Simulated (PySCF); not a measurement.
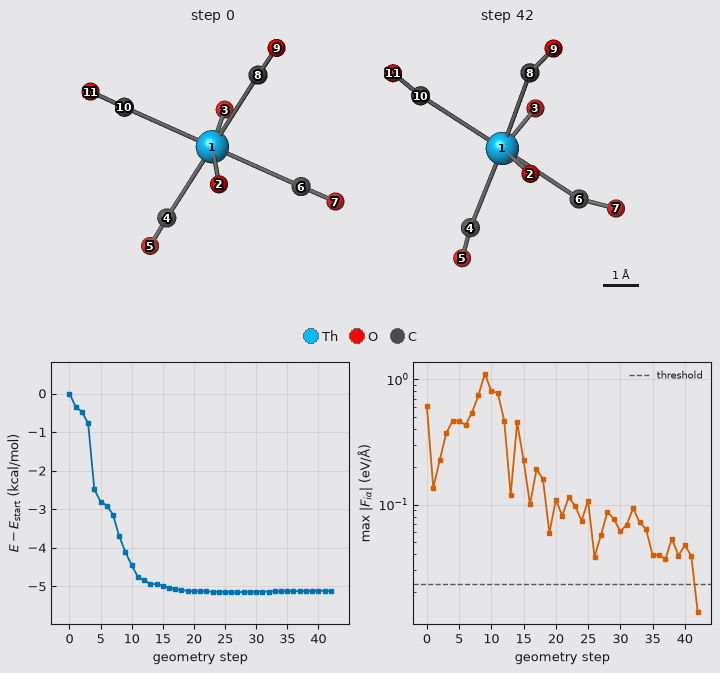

First and last geometry of a relaxation of ThC4O6, with the history of the run. The picture is a ball-and-stick view, seen from a free direction.

The start is a saddle point found before, displaced along its imaginary mode.

These are results of PySCF, RKS PBE0, Th Stuttgart RSC 1997 with ECP60, O def2-SVP, C def2-SVP; non-relativistic Hamiltonian with scalar-relativistic core potentials; density fitting, not measurements.

Input file:
```
mol = gto.M(atom='''
Th     0.01308    -0.02518    -0.00000
O     -0.11520     0.22188     1.91665
O     -0.11520     0.22188    -1.91665
C      2.92546    -0.02731     0.00000
O      4.05056     0.00257     0.00000
C      0.01418     2.90718     0.00000
O     -0.00133     4.03195     0.00000
C     -2.91297    -0.02731    -0.00000
O     -4.03784     0.00257    -0.00000
C      0.01418    -2.93125    -0.00000
O     -0.00133    -4.05645    -0.00000''',
    basis={'Th': 'Stuttgart RSC 1997', 'O': 'def2-SVP', 'C': 'def2-SVP'},
    ecp={'Th': 'Stuttgart RSC 1997'},
    charge=0, spin=0)
mf = dft.RKS(mol, xc='PBE0')
mf.grids.atom_grid = (50, 194)  # f atoms: at least (60, 302), unpruned
mf = mf.density_fit()  # Th AutoAux, O def2-universal-JKFIT, C def2-universal-JKFIT
mf.conv_tol = 1e-08; mf.max_cycle = 55
mf.kernel(dm0)
# quasi-Newton relaxation in Cartesian coordinates to a largest gradient under 0.00045 Eh/bohr, steps kept in the point group
```

Command:
```bash
OMP_NUM_THREADS=4 python run.py
```

> Did the run converge, and what did it change?

It converged. The largest move after the best rigid fit is that of O11, 0.71 Å. By element the largest moves are O 0.71 Å, C 0.66 Å, Th 0.13 Å. Some distances before and after: Th1–C10 2.906 → 3.005 Å, Th1–C6 2.932 → 2.844 Å, Th1–C8 2.926 → 2.845 Å, Th1–O2 1.937 → 1.926 Å. Among the angles between lasting bonds that change: O2–Th1–O3 163.5° → 121.4°, C6–Th1–C8 90.1° → 111.1°, Th1–C6–O7 179.2° → 158.1°. The energy falls by 5.11 kcal/mol in 42 geometry steps. Largest force component: 0.61 eV/Å at the start, 0.014 eV/Å at the end. Cost: 21 min on 4 threads of Arm Neoverse N1, on a shared host, peak memory 4.5 GiB.

```json
{"step": "0", "E − E(0), kcal/mol": "0.00", "largest force component, eV/Å": "0.6111"}
{"step": "1", "E − E(0), kcal/mol": "-0.34", "largest force component, eV/Å": "0.1358"}
{"step": "2", "E − E(0), kcal/mol": "-0.48", "largest force component, eV/Å": "0.2264"}
{"step": "3", "E − E(0), kcal/mol": "-0.77", "largest force component, eV/Å": "0.3706"}
{"step": "4", "E − E(0), kcal/mol": "-2.48", "largest force component, eV/Å": "0.4657"}
{"step": "5", "E − E(0), kcal/mol": "-2.80", "largest force component, eV/Å": "0.4650"}
{"step": "6", "E − E(0), kcal/mol": "-2.90", "largest force component, eV/Å": "0.4326"}
{"step": "7", "E − E(0), kcal/mol": "-3.14", "largest force component, eV/Å": "0.5422"}
{"step": "8", "E − E(0), kcal/mol": "-3.70", "largest force component, eV/Å": "0.7471"}
{"step": "9", "E − E(0), kcal/mol": "-4.11", "largest force component, eV/Å": "1.1102"}
{"step": "10", "E − E(0), kcal/mol": "-4.46", "largest force component, eV/Å": "0.8023"}
{"step": "12", "E − E(0), kcal/mol": "-4.84", "largest force component, eV/Å": "0.4661"}
{"step": "13", "E − E(0), kcal/mol": "-4.93", "largest force component, eV/Å": "0.1192"}
{"step": "15", "E − E(0), kcal/mol": "-4.98", "largest force component, eV/Å": "0.2259"}
{"step": "17", "E − E(0), kcal/mol": "-5.07", "largest force component, eV/Å": "0.1913"}
{"step": "18", "E − E(0), kcal/mol": "-5.09", "largest force component, eV/Å": "0.1604"}
{"step": "20", "E − E(0), kcal/mol": "-5.12", "largest force component, eV/Å": "0.1089"}
{"step": "22", "E − E(0), kcal/mol": "-5.13", "largest force component, eV/Å": "0.1144"}
{"step": "23", "E − E(0), kcal/mol": "-5.14", "largest force component, eV/Å": "0.0974"}
{"step": "25", "E − E(0), kcal/mol": "-5.14", "largest force component, eV/Å": "0.1077"}
{"step": "27", "E − E(0), kcal/mol": "-5.15", "largest force component, eV/Å": "0.0570"}
{"step": "29", "E − E(0), kcal/mol": "-5.14", "largest force component, eV/Å": "0.0769"}
{"step": "30", "E − E(0), kcal/mol": "-5.14", "largest force component, eV/Å": "0.0609"}
{"step": "32", "E − E(0), kcal/mol": "-5.13", "largest force component, eV/Å": "0.0936"}
{"step": "34", "E − E(0), kcal/mol": "-5.13", "largest force component, eV/Å": "0.0635"}
{"step": "35", "E − E(0), kcal/mol": "-5.13", "largest force component, eV/Å": "0.0394"}
{"step": "37", "E − E(0), kcal/mol": "-5.12", "largest force component, eV/Å": "0.0368"}
{"step": "39", "E − E(0), kcal/mol": "-5.12", "largest force component, eV/Å": "0.0391"}
{"step": "40", "E − E(0), kcal/mol": "-5.11", "largest force component, eV/Å": "0.0473"}
{"step": "42", "E − E(0), kcal/mol": "-5.11", "largest force component, eV/Å": "0.0138"}
```
